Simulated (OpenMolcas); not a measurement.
# [SiH3]− (SMILES [SiH3-]): a chain of runs

We compute the energy (UHF/STO-3G), then a single-point energy (CASSCF(2,2)/STO-3G), then a single-point energy (CASPT2(2,2)/STO-3G), then the energy (SC-NEVPT2(2,2)/STO-3G), then the energy (MRCI(2,2)/STO-3G) of [SiH3]−. 

Program for the calculation: OpenMolcas 26.06.

### 1 The structure to begin with

[SiH3]− has 4 atoms, charge -1, and is taken as a singlet. SMILES: `[SiH3-]`. The Si1–H4 distance was set to 3.091 Å, away from the relaxed value. At this shape a bond of the SMILES string is far longer than usual.

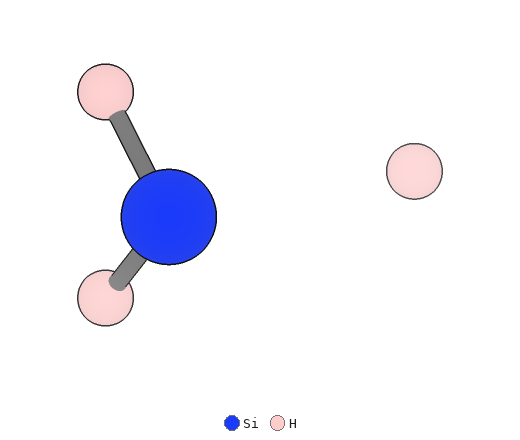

The structure, seen from a chosen angle (silicon blue, hydrogen pink).

### 2 A single-point energy at UHF/STO-3G (run 1)

File step1.inp:

```
>>> EXPORT MOLCAS_PRINT=2

&GATEWAY
  BasLib = $CurrDir
  Coord
  4
  angstrom
  Si       1.747176      -0.813585       0.289988
  H        1.634076      -0.140585       1.676788
  H        0.908976      -2.046585       0.697688
  H       -0.667800       0.712200      -0.891800
  Basis = STO-3G
  Group = NoSym

&SEWARD

&SCF
  UHF
  Charge = -1
  Scramble = 0.25
  PrOrbitals = 1 1
```

The basis set STO-3G is read from a file made from the Basis Set Exchange's data (not shown).

Started as:

```console
$ export MOLCAS_MEM=1860
$ pymolcas step1.inp > step1.log
```

Log:

```text
--- Start Module: gateway ---
[...]
--- Stop Module: gateway /rc=_RC_ALL_IS_WELL_ ---
--- Start Module: seward ---
[...]
      Basis functions           12
--- Stop Module: seward /rc=_RC_ALL_IS_WELL_ ---
--- Start Module: scf ---
[...]
       Convergence after  17 Iterations
[...]
::    Total SCF energy                               -286.9347466105
[...]
      Total spin, S                                     0.5714148676
[...]
      Total electronic charge=   18.000000
      Total            charge=   -1.000000
[...]
      Dipole Moment (debye):
      Origin of the operator (angstrom)=    1.6377   -0.7822    0.3099
                   X=  1.0219E+00               Y= -1.1557E-01               Z= -5.3150E-01           Total=  1.1577E+00
      Center of Charge (angstrom)
[...]
--- Stop Module: scf /rc=_RC_ALL_IS_WELL_ ---
[...]
```

Wall time 1.5 s (1 thread of Arm Neoverse V2, shared host); peak memory 0.37 GiB.

### 3 The energy at CASSCF(2,2)/STO-3G (run 2)

File step2.inp:

```
* H3Si CASSCF

&GATEWAY
  BasLib=$CurrDir
  Coord
  4
  angstrom
  Si       1.747176      -0.813585       0.289988
  H        1.634076      -0.140585       1.676788
  H        0.908976      -2.046585       0.697688
  H       -0.667800       0.712200      -0.891800
  Basis=STO-3G
  Group=NoSym

&SEWARD

&RASSCF
  FileOrb=$CurrDir/step1.UnaOrb
  Spin=1
  Nactel=2 0 0
  Inactive=8
  Ras2=2
  OrbListing=Nothing
```

The basis set STO-3G is read from a file made from the Basis Set Exchange's data (not shown).

Started as:

```console
$ export MOLCAS_MEM=1860
$ pymolcas step2.inp > step2.log
```

Log:

```text
--- Start Module: gateway ---
[...]
--- Stop Module: gateway /rc=_RC_ALL_IS_WELL_ ---
--- Start Module: seward ---
[...]
      Basis functions           12
--- Stop Module: seward /rc=_RC_ALL_IS_WELL_ ---
--- Start Module: rasscf ---
[...]
      Number of active orbitals                  2
[...]
      Spin quantum number                      0.0
[...]
      Active orbitals                            2
[...]
      Number of CSFs                             3
[...]
      Number of root(s) required                 1
[...]
      Convergence after 10 iterations
[...]
      printout of CI-coefficients larger than  0.05 for root  1
      energy=    -286.942323
      conf/sym  11     Coeff  Weight
             1  20  -0.88445 0.78226
             3  02   0.46663 0.21774
      Natural orbitals and occupation numbers for root  1
      sym 1:   1.564519   0.435481
      ************************************************************************************************************************
      *                                                    Final results                                                     *
[...]
::    RASSCF root number  1 Total energy:   -286.94232263
[...]
      Total electronic charge=   18.000000
      Total            charge=   -1.000000
[...]
      Dipole Moment (debye):
      Origin of the operator (angstrom)=    1.6377   -0.7822    0.3099
                   X=  1.5257E+00               Y= -4.6694E-01               Z= -2.2056E-01           Total=  1.6108E+00
      Center of Charge (angstrom)
[...]
--- Stop Module: rasscf /rc=_RC_ALL_IS_WELL_ ---
[...]
```

Wall time 1.4 s (1 thread of Arm Neoverse V2, shared host); peak memory 0.37 GiB.

### 4 The energy at CASPT2(2,2)/STO-3G (run 3)

File step3.inp:

```
&GATEWAY
  BASLIB=$CurrDir
  COORD
  4
  angstrom
  Si       1.747176      -0.813585       0.289988
  H        1.634076      -0.140585       1.676788
  H        0.908976      -2.046585       0.697688
  H       -0.667800       0.712200      -0.891800
  BASIS=STO-3G
  GROUP=NoSym

&SEWARD

&RASSCF
  FILEORB=$CurrDir/step2.RasOrb
  SPIN=1
  NACTEL=2 0 0
  INACTIVE=8
  RAS2=2
  ORBLISTING=Nothing

&CASPT2
  IMAGINARY=0.1
  FROZEN=5
```

The basis set STO-3G is read from a file made from the Basis Set Exchange's data (not shown).

Started as:

```console
$ export MOLCAS_MEM=1860
$ pymolcas step3.inp > step3.log
```

Log:

```text
--- Start Module: gateway ---
[...]
--- Stop Module: gateway /rc=_RC_ALL_IS_WELL_ ---
[...]
      Basis functions           12
[...]
--- Start Module: rasscf ---
[...]
      Number of active orbitals                  2
[...]
      Spin quantum number                      0.0
[...]
      Active orbitals                            2
[...]
      Number of CSFs                             3
[...]
      Number of root(s) required                 1
[...]
      Convergence after  4 iterations
[...]
      printout of CI-coefficients larger than  0.05 for root  1
      energy=    -286.942323
      conf/sym  11     Coeff  Weight
             1  20  -0.88445 0.78226
             3  02   0.46663 0.21774
      Natural orbitals and occupation numbers for root  1
      sym 1:   1.564518   0.435482
      ************************************************************************************************************************
      *                                                    Final results                                                     *
[...]
::    RASSCF root number  1 Total energy:   -286.94232263
[...]
      Total electronic charge=   18.000000
      Total            charge=   -1.000000
[...]
      Dipole Moment (debye):
      Origin of the operator (angstrom)=    1.6377   -0.7822    0.3099
                   X=  1.5257E+00               Y= -4.6694E-01               Z= -2.2057E-01           Total=  1.6108E+00
      Center of Charge (angstrom)
[...]
--- Stop Module: rasscf /rc=_RC_ALL_IS_WELL_ ---
--- Start Module: caspt2 ---
[...]
 ###    WARNING: User changed nr of frozen orbitals.                         ###
 ###############################################################################
[...]
      E2 (Variational):          -0.0290608112
      Total energy:            -286.9713834450
[...]
      Reference weight:           0.98270
[...]
::    CASPT2 Root  1     Total energy:   -286.97138344
[...]
--- Stop Module: caspt2 /rc=_RC_ALL_IS_WELL_ ---
[...]
```

It took 1.3 s on 1 thread of Arm Neoverse V2, shared host; peak memory 0.37 GiB.

### 5 A single-point energy at SC-NEVPT2(2,2)/STO-3G (run 4)

File step4.inp:

```
* H3Si NEVPT2

&GATEWAY
 BasLib = $CurrDir
 Coord
 4
 angstrom
 Si       1.747176      -0.813585       0.289988
 H        1.634076      -0.140585       1.676788
 H        0.908976      -2.046585       0.697688
 H       -0.667800       0.712200      -0.891800
 Basis = STO-3G
 Group = NoSym

&SEWARD

&RASSCF
 FileOrb = $CurrDir/step2.RasOrb
 Spin = 1
 Nactel = 2 0 0
 Inactive = 8
 Ras2 = 2
 OrbListing = Nothing

&CASPT2
 SC-NEVPT2
 Frozen = 5
```

The basis set STO-3G is read from a file made from the Basis Set Exchange's data (not shown).

Started as:

```console
$ export MOLCAS_MEM=1860
$ pymolcas step4.inp > step4.log
```

Log:

```text
--- Start Module: gateway ---
[...]
--- Stop Module: gateway /rc=_RC_ALL_IS_WELL_ ---
[...]
      Basis functions           12
[...]
--- Start Module: rasscf ---
[...]
      Number of active orbitals                  2
[...]
      Spin quantum number                      0.0
[...]
      Active orbitals                            2
[...]
      Number of CSFs                             3
[...]
      Number of root(s) required                 1
[...]
      Convergence after  4 iterations
[...]
      printout of CI-coefficients larger than  0.05 for root  1
      energy=    -286.942323
      conf/sym  11     Coeff  Weight
             1  20  -0.88445 0.78226
             3  02   0.46663 0.21774
      Natural orbitals and occupation numbers for root  1
      sym 1:   1.564518   0.435482
      ************************************************************************************************************************
      *                                                    Final results                                                     *
[...]
::    RASSCF root number  1 Total energy:   -286.94232263
[...]
      Total electronic charge=   18.000000
      Total            charge=   -1.000000
[...]
      Dipole Moment (debye):
      Origin of the operator (angstrom)=    1.6377   -0.7822    0.3099
                   X=  1.5257E+00               Y= -4.6694E-01               Z= -2.2057E-01           Total=  1.6108E+00
      Center of Charge (angstrom)
[...]
--- Stop Module: rasscf /rc=_RC_ALL_IS_WELL_ ---
--- Start Module: caspt2 ---
[...]
 ###    WARNING: User changed nr of frozen orbitals.                         ###
 ###############################################################################
[...]
      E2 (Variational):          -0.0287890423
[...]
      E2 (Variational):          -0.0287778172
      Total energy:            -286.9711004510
[...]
      Reference weight:           0.98324
[...]
::    SC-NEVPT2 Root  1     Total energy:   -286.97110045
[...]
--- Stop Module: caspt2 /rc=_RC_ALL_IS_WELL_ ---
[...]
```

Run time: 1.4 s. Hardware: 1 thread of Arm Neoverse V2, shared host; peak memory 0.37 GiB.

### 6 The energy at MRCI(2,2)/STO-3G (run 5)

File step5.input:

```
>>> EXPORT MOLCAS_PRINT=2

&GATEWAY
  BASLIB = $CurrDir
  COORD
  4
  angstrom
  Si       1.747176      -0.813585       0.289988
  H        1.634076      -0.140585       1.676788
  H        0.908976      -2.046585       0.697688
  H       -0.667800       0.712200      -0.891800
  BASIS = STO-3G
  GROUP = NoSym

&SEWARD

&RASSCF
  FILEORB = $CurrDir/step2.RasOrb
  SPIN = 1
  NACTEL = 2 0 0
  INACTIVE = 8
  RAS2 = 2
  ORBLISTING = Nothing

&MOTRA
  LUMORB
  FROZEN = 5

&GUGA
  ELECTRONS = 8
  SPIN = 1
  INACTIVE = 3
  ACTIVE = 2
  CIALL = 1

&MRCI
  SDCI
```

The basis set STO-3G is read from a file made from the Basis Set Exchange's data (not shown).

Started as:

```console
$ export MOLCAS_MEM=1860
$ pymolcas step5.input > step5.log
```

Log:

```text
--- Start Module: gateway ---
[...]
--- Stop Module: gateway /rc=_RC_ALL_IS_WELL_ ---
[...]
      Basis functions           12
[...]
      Number of active orbitals                  2
[...]
      Spin quantum number                      0.0
[...]
      Active orbitals                            2
[...]
      Number of CSFs                             3
[...]
      Number of root(s) required                 1
[...]
      Convergence after  4 iterations
[...]
      printout of CI-coefficients larger than  0.05 for root  1
      energy=    -286.942323
      conf/sym  11     Coeff  Weight
             1  20  -0.88445 0.78226
             3  02   0.46663 0.21774
      Natural orbitals and occupation numbers for root  1
      sym 1:   1.564518   0.435482
      ************************************************************************************************************************
      *                                                    Final results                                                     *
[...]
::    RASSCF root number  1 Total energy:   -286.94232263
[...]
      Dipole Moment (debye):
      Origin of the operator (angstrom)=    1.6377   -0.7822    0.3099
                   X=  1.5257E+00               Y= -4.6694E-01               Z= -2.2057E-01           Total=  1.6108E+00
      Center of Charge (angstrom)
[...]
      *** WARNING: Default frozen orbitals is overwritten by user input.
      *** Default values:   2
[...]
--- Start Module: guga ---
[...]
--- Stop Module: guga /rc=_RC_ALL_IS_WELL_ ---
--- Start Module: mrci ---
[...]
       (But an ACPF correction will be computed)
       USE THE DEFAULT ACPF G-VALUE GFAC=  0.25000000000000000
[...]
                      CI ENERGY:  -286.98437607
[...]
                ACPF CORRECTION:    -0.00118762
[...]
      Total electronic charge=   18.000000
      Total            charge=   -1.000000
[...]
     ACPF CORRECTION:     -0.00118762
[...]
  CI State   1     Total energy:   -286.98437607     QDav:     -0.00159854     QACPF:     -0.00118762
[...]
--- Stop Module: mrci /rc=_RC_ALL_IS_WELL_ ---
[...]
```

It took 1.4 s on 1 thread of Arm Neoverse V2, shared host; peak memory 0.37 GiB.

### 7 What came out

```
                                                                quantity          value
                                         run 1, UHF/STO-3G: total energy  -286.93475 Eh
                                          run 1, UHF/STO-3G: HOMO energy        4.76 eV
                                          run 1, UHF/STO-3G: LUMO energy       13.05 eV
run 1, UHF/STO-3G: HOMO–LUMO gap (to an unbound level, set by the basis)        8.29 eV
                                                 run 1, UHF/STO-3G: ⟨S²⟩          0.898
                                 run 2, CASSCF(2,2)/STO-3G: total energy  -286.94232 Eh
                                 run 3, CASPT2(2,2)/STO-3G: total energy  -286.97138 Eh
                              run 4, SC-NEVPT2(2,2)/STO-3G: total energy  -286.97110 Eh
                                   run 5, MRCI(2,2)/STO-3G: total energy  -286.98438 Eh
```

What this shows: ⟨S²⟩ (run 1, UHF/STO-3G) is 0.90 where a pure singlet has 0.00: the reference is spin-contaminated. Mulliken charges (run 1, UHF/STO-3G) run from -0.37 on H3 to -0.09 on H4. The HOMO (run 1, UHF/STO-3G) lies at positive energy, 4.76 eV: the electron is unbound at this level or held by a compact basis; values depend on the basis. Mulliken charges (run 3, CASPT2(2,2)/STO-3G) of the CASSCF density run from -0.36 on H2 to -0.14 on Si1; they depend strongly on the basis. Mulliken charges (run 4, SC-NEVPT2(2,2)/STO-3G) of the CASSCF density run from -0.36 on H2 to -0.14 on Si1. Mulliken charges (run 5, MRCI(2,2)/STO-3G) of the CASSCF density run from -0.36 on H2 to -0.14 on Si1; they depend strongly on the basis.
